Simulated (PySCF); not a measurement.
# doublet [C4H6]+ at 6 levels

Aim: a comparison of 6 runs (U-r2SCAN/def2-SVP, U-wB97X/def2-SVP, UBHLYP/def2-SVP, UPBE/def2-SVP, USVWN5/def2-SVP, UCCSD(T)/def2-SVP) of doublet [C4H6]+. Input form: a Python script.

Program for the calculation: PySCF 2.14.0.

1 further run of the same task is left out (set aside as unsound or not needed).

## 1. The system as given

[C4H6]+ has 10 atoms, charge +1, and is taken as a doublet. SMILES of the parent species: `C=C1CC1`. Geometry: relaxed at PBE0-D4/def2-TZVP. That shape belongs to the parent species and isn't relaxed for this state.

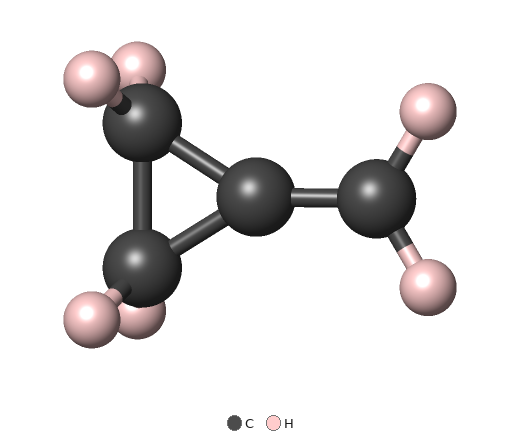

The structure, seen from a chosen angle (carbon dark grey, hydrogen pink).

## 2. A single-point energy at U-r2SCAN/def2-SVP (run 1)

The input, run.py:

```python
from pyscf import gto, dft

mol = gto.Mole()
mol.atom = '''
C       -1.246550       0.749310      -0.827290
C       -0.267200       0.160900      -0.177320
C        0.559730      -1.024530       0.014480
C        0.756050       0.233700       0.858730
H       -1.784520       0.237140      -1.617880
H       -1.546990       1.765000      -0.593050
H        0.122140      -1.892780       0.496620
H        1.316520      -1.257730      -0.727620
H        1.642590       0.831980       0.674530
H        0.448240       0.197000       1.898790
'''
mol.spin = 1
mol.verbose = 3
mol.basis = 'def2-svp'
mol.max_memory = 1860
mol.charge = 1
mol.build()

mf = dft.UKS(mol)
mf.xc = 'r2scan'
mf.conv_tol = 1e-10
mf.grids.level = 5
mf.kernel()
if not mf.converged:
    mf = mf.newton().run(mf.mo_coeff, mf.mo_occ)

energy = mf.e_tot
print('E = %.10f Eh' % energy)
```

Started as:

```console
$ OMP_NUM_THREADS=1 python run.py
```

What it wrote:

```text
WARN: HOMO -0.322283995248122 >= LUMO -0.322283995248121

converged SCF energy = -155.393015001018  <S^2> = 0.75355537  2S+1 = 2.0035522
E = -155.3930150010 Eh
```

Wall time 76 s (1 thread of Arm Neoverse V2, shared host); peak memory 0.5 GiB.

## 3. A single-point energy at U-wB97X/def2-SVP (run 2)

The input, job.py:

```python
from pyscf import gto, dft

mol = gto.M(
    atom='''
C     -2.355638     1.415991    -1.563352
C     -0.504935     0.304057    -0.335086
C      1.057736    -1.936081     0.027363
C      1.428727     0.441629     1.622765
H     -3.372254     0.448130    -3.057350
H     -2.923387     3.335367    -1.120702
H      0.230811    -3.576836     0.938476
H      2.487862    -2.376765    -1.375003
H      3.104045     1.572214     1.274677
H      0.847051     0.372276     3.588193
''',
    max_memory=1860,
    charge=1,
    basis='def2-svp',
    spin=1,
    verbose=4,
    unit='bohr',
)

myscf = dft.UKS(mol, xc='wb97x')
myscf.grids.level = 5
myscf.conv_tol = 1e-10
myscf.kernel()
if not myscf.converged:
    myscf = myscf.newton().run(myscf.mo_coeff, myscf.mo_occ)

etot = myscf.e_tot
print('E = %.10f Eh' % etot)
```

Started as:

```console
$ OMP_NUM_THREADS=1 python job.py
```

What it wrote:

```text
PySCF version 2.14.0

[... 58 lines left out ...]
WARN: HOMO -0.296663910387787 >= LUMO -0.296663910387788
[... 50 lines left out ...]
converged SCF energy = -155.450571270164  <S^2> = 0.75220028  2S+1 = 2.0021991
E = -155.4505712702 Eh
```

It took 38 s on 1 thread of Arm Neoverse V2, shared host; peak memory 0.45 GiB.

Runs 3 to 4 aren't shown in full; the table further down has their settings and results.

## 4. The energy at USVWN5/def2-SVP (run 5)

The input, calc.py:

```python
from pyscf import gto, dft

mol = gto.Mole()
mol.atom = '''
C       -1.246550       0.749310      -0.827290
C       -0.267200       0.160900      -0.177320
C        0.559730      -1.024530       0.014480
C        0.756050       0.233700       0.858730
H       -1.784520       0.237140      -1.617880
H       -1.546990       1.765000      -0.593050
H        0.122140      -1.892780       0.496620
H        1.316520      -1.257730      -0.727620
H        1.642590       0.831980       0.674530
H        0.448240       0.197000       1.898790
'''
mol.basis = 'def2-svp'
mol.max_memory = 1860
mol.spin = 1
mol.verbose = 3
mol.charge = 1
mol.build()

mf = dft.UKS(mol)
mf.xc = 'svwn'
mf.grids.level = 5
mf.conv_tol = 1e-10
mf.kernel()
if not mf.converged:
    mf = mf.newton().run(mf.mo_coeff, mf.mo_occ)

etot = mf.e_tot
print(f'total energy: {etot:.8f} hartree')
```

Started as:

```console
$ OMP_NUM_THREADS=1 python calc.py
```

What it wrote:

```text
converged SCF energy = -154.015100720196  <S^2> = 0.75106457  2S+1 = 2.0010643
total energy: -154.01510072 hartree
```

Wall time 23 s (1 thread of Arm Neoverse V2, shared host); peak memory 0.3 GiB.

## 5. A single-point energy at UCCSD(T)/def2-SVP (run 6)

The input, calc.py:

```python
from pyscf import gto, scf, cc

mol = gto.M(
    atom='''
C       -1.246550       0.749310      -0.827290
C       -0.267200       0.160900      -0.177320
C        0.559730      -1.024530       0.014480
C        0.756050       0.233700       0.858730
H       -1.784520       0.237140      -1.617880
H       -1.546990       1.765000      -0.593050
H        0.122140      -1.892780       0.496620
H        1.316520      -1.257730      -0.727620
H        1.642590       0.831980       0.674530
H        0.448240       0.197000       1.898790
''',
    basis='def2-svp',
    charge=1,
    max_memory=1860,
    spin=1,
    verbose=3,
)

mf = scf.UHF(mol)
mf.conv_tol = 1e-10
mf.kernel()
if not mf.converged:
    mf = mf.newton().run(mf.mo_coeff, mf.mo_occ)

mycc = cc.CCSD(mf, frozen=4)
mycc.kernel()
e_t = mycc.ccsd_t()
e_final = mycc.e_tot + e_t
print('E(%s) = %.9f' % ('CCSD(T)', e_final))
```

Started as:

```console
$ OMP_NUM_THREADS=1 python calc.py
```

What it wrote:

```text
converged SCF energy = -154.469025366275  <S^2> = 0.7548436  2S+1 = 2.0048377
E(UCCSD) = -155.0049842524377  E_corr = -0.5359588861622715
UCCSD(T) correction = -0.0172839274652929
E(CCSD(T)) = -155.022268180
```

Run time: 2.5 min. Hardware: 1 thread of Arm Neoverse V2, shared host; peak memory 2 GiB.

## 6. The series

```csv
run,level,integration grid,frozen core orbitals,energy (Eh),HOMO energy (eV),LUMO energy (eV),⟨S²⟩,wall time
1,U-r2SCAN/def2-SVP,5,–,-155.393015,-14.05,-12.69,0.754,76 s
2,U-wB97X/def2-SVP,5,–,-155.450571,-17.56,-9.67,0.752,38 s
3,UBHLYP/def2-SVP,5,–,-155.395956,-16.35,-10.68,0.752,30 s
4,UPBE/def2-SVP,5,–,-155.277251,-13.74,-13.11,0.752,33 s
5,USVWN5/def2-SVP,5,–,-154.015101,-13.76,-13.52,0.751,23 s
6,UCCSD(T)/def2-SVP,–,4,-155.022268,-18.30,-6.99,0.755,2.5 min
```

## 7. Results

| quantity | value |
| --- | --- |
| run 6: total energy | -155.02227 Eh |
| run 6: HOMO energy (Hartree–Fock orbitals) (highest over α and β) | -18.30 eV |
| run 6: LUMO energy (Hartree–Fock orbitals) (lowest over α and β) | -6.99 eV |
| run 6: correlation energy (4 core orbitals frozen) | -553.2 mEh |
| run 6: (T) correction | -17.28 mEh |
| run 6: ⟨S²⟩ of the reference determinant | 0.755 |
| run 6: T1 diagnostic | 0.014 |

Totals of different functionals can't be ranked against each other. All runs together took 5.8 min, the longest 2.5 min.
